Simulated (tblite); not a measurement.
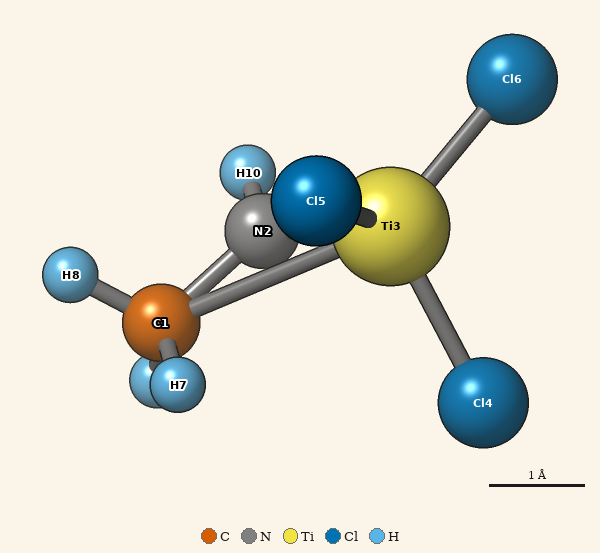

Fig. 1: The structure (ball-and-stick view, seen at a tilt; atoms are numbered from 1 in the order of the input). Sticks mark near contacts.

**Frequency calculation of CH4Cl3NTi**

- system: CH4Cl3NTi
- method: IPEA1-xTB, R-SCC (tblite 0.8.0)

The geometry was optimised with IPEA1-xTB.

## Input (script.py)
```python
# IPEA1-xTB harmonic vibrations
import json
import numpy as np
from tblite.interface import Calculator
from ase.data import atomic_masses

symbols = ["C", "N", "Ti", "Cl", "Cl", "Cl", "H", "H", "H", "H"]
numbers = np.array([6, 7, 22, 17, 17, 17, 1, 1, 1, 1])
positions = np.array([  # bohr
    [1.150410, -2.291249, 0.994822],
    [0.785752, 0.427932, 0.994107],
    [-1.248892, 1.987725, -1.195050],
    [-4.932935, 0.495772, -0.775419],
    [0.006051, 1.154759, -4.897167],
    [-1.175028, 5.878483, -0.485042],
    [0.008920, -3.145585, -0.509687],
    [3.146887, -2.750406, 0.666584],
    [0.570397, -3.095320, 2.817302],
    [1.845471, 1.241136, 2.395024],
])

calculator = Calculator("IPEA1-xTB", numbers, positions, charge=0, uhf=0)
calculator.set("verbosity", 0)
calculator.set("accuracy", 1)
wfn = calculator.singlepoint()
h = 0.005  # bohr
n = positions.size
H, D = np.zeros((n, n)), np.zeros((n, 3))
for a in range(n):
    g, d = [], []
    for sign in (1, -1):
        x = positions.ravel().copy()
        x[a] += sign * h
        calculator.update(x.reshape(-1, 3))
        y = calculator.singlepoint()
        g.append(y.get('gradient').ravel())
        d.append(y.get('dipole'))
    H[a], D[a] = (g[0] - g[1]) / (2 * h), (d[0] - d[1]) / (2 * h)
mass = np.repeat(atomic_masses[numbers], 3)
H = (H + H.T) / 2 / np.sqrt(np.outer(mass, mass))
# project out translations and rotations
com = positions - atomic_masses[numbers] @ positions / atomic_masses[numbers].sum()
T = [np.tile(v, len(numbers)) for v in np.eye(3)] + [np.cross(com, v).ravel() for v in np.eye(3)]
U, sv, _ = np.linalg.svd((np.array(T) * np.sqrt(mass)).T)
Q = U[:, (sv > 1e-3 * sv.max()).sum():]
w, V = np.linalg.eigh(Q.T @ H @ Q)
freq = np.sign(w) * np.sqrt(np.abs(w)) * 5140.487
inten = (((Q @ V).T / np.sqrt(mass)) @ D) ** 2
inten = inten.sum(axis=1) * 974.88
print(f"E = {wfn.get('energy'):.8f} Eh, max gradient {np.abs(wfn.get('gradient')).max():.2e} Eh/bohr")
print("mode   frequency/cm^-1   IR/(km/mol)")
for i, (v, s) in enumerate(zip(freq, inten), 1):
    print(f"{i:4d} {v:14.2f} {s:14.3f}")
zpe = freq[freq > 0].sum() / 2 / 219474.63
print(f"imaginary modes: {(freq < -10).sum()}, zero-point energy {zpe:.6f} Eh = {zpe * 2625.4996:.4f} kJ/mol")
out = {k: np.asarray(wfn.get(k)).tolist() for k in ("energy", "gradient", "charges", "dipole", "orbital-energies", "orbital-occupations")}
out.update(symbols=symbols, positions=(positions * 0.529177210903).tolist(), frequencies=freq.tolist(), intensities=inten.tolist(), zpe=zpe)
json.dump(out, open("results.json", "w"))
```

Run on 1 thread of AMD EPYC (Zen 5), 16 GiB of memory available, shared host.

Launch command:
```bash
python script.py
```

## Log
```
E = -23.00007699 Eh, max gradient 1.57e-05 Eh/bohr
mode   frequency/cm^-1   IR/(km/mol)
   1          66.61          1.373
   2         107.27          2.067
   3         129.07          0.741
   4         133.94          7.602
   5         136.56          2.478
   6         149.62         23.982
   7         193.43         13.526
   8         230.21         15.101
   9         398.23         22.826
  10         468.20        128.866
  11         511.37        111.192
  12         522.80        201.844
  13         683.89         91.368
  14        1123.87         30.602
  15        1217.27         28.341
  16        1252.12          4.584
  17        1446.57         38.734
  18        1572.80          3.270
  19        1603.92          7.562
  20        1621.15          6.059
  21        3427.65         47.569
  22        3435.18         26.545
  23        3449.67         70.962
  24        3773.23          3.397
imaginary modes: 0, zero-point energy 0.063002 Eh = 165.4112 kJ/mol
```

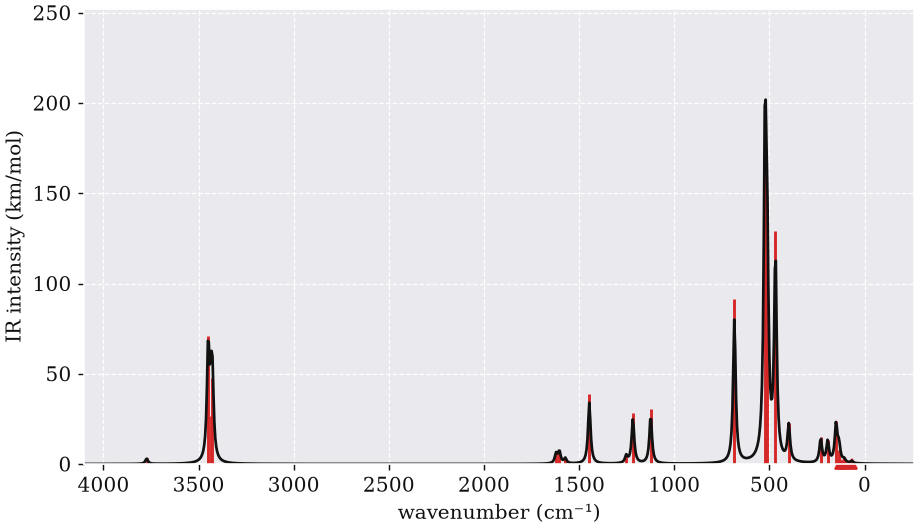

Fig. 2: Harmonic infrared spectrum, unscaled: sticks (degenerate modes added up, dark ones marked on the axis) with a Lorentzian envelope of 16 cm⁻¹ full width, scaled to the tallest stick. 24 modes from 67 to 3773 cm⁻¹, none imaginary. The strongest line is at 523 cm⁻¹ (202 km/mol).

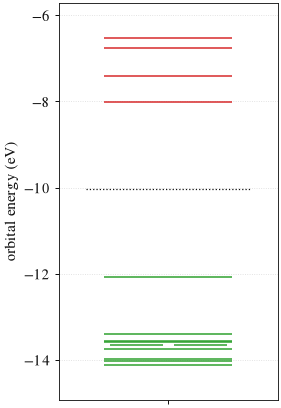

Fig. 3: Orbital energies near the frontier; the dotted line parts filled from empty levels, and levels within 0.02 eV of each other stand side by side. Highest filled −12.09 eV, lowest empty −8.00 eV, 4.09 eV apart.

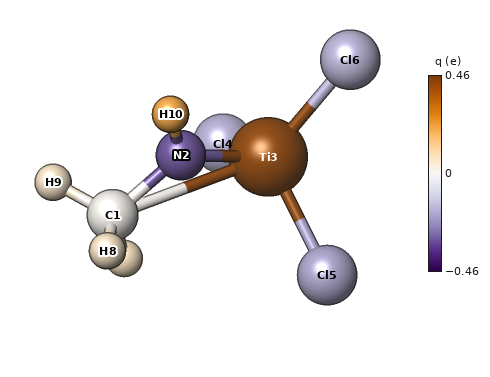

Fig. 4: Mulliken charges, as the colour of each atom (ball-and-stick view, seen at a tilt; atoms are numbered from 1 in the order of the input). By element: C +0.01, N −0.31, Ti +0.44, Cl −0.19 to −0.16 and H +0.06 to +0.20 e.

## Key numbers

```json
{"quantity": "outcome", "value": "converged"}
{"quantity": "total energy", "value": "−23.000077 hartree"}
{"quantity": "basis functions", "value": "54"}
{"quantity": "largest force", "value": "0.001 eV/Å"}
{"quantity": "HOMO", "value": "−12.09 eV"}
{"quantity": "LUMO", "value": "−8.00 eV"}
{"quantity": "zero-point energy", "value": "0.063002 hartree"}
{"quantity": "dipole moment", "value": "4.99 D"}
{"quantity": "wavenumbers, lowest and highest", "value": "67 and 3773 cm⁻¹"}
{"quantity": "peak memory", "value": "0.069 GiB"}
```

## Remarks

Settings chosen away from the usual ones: displacement.

Run time: the tblite run behind this (10 atoms in its input) took 0.44 s on one thread of AMD EPYC 9R45 (Zen 5). The machine was shared with other jobs, which can slow a run.
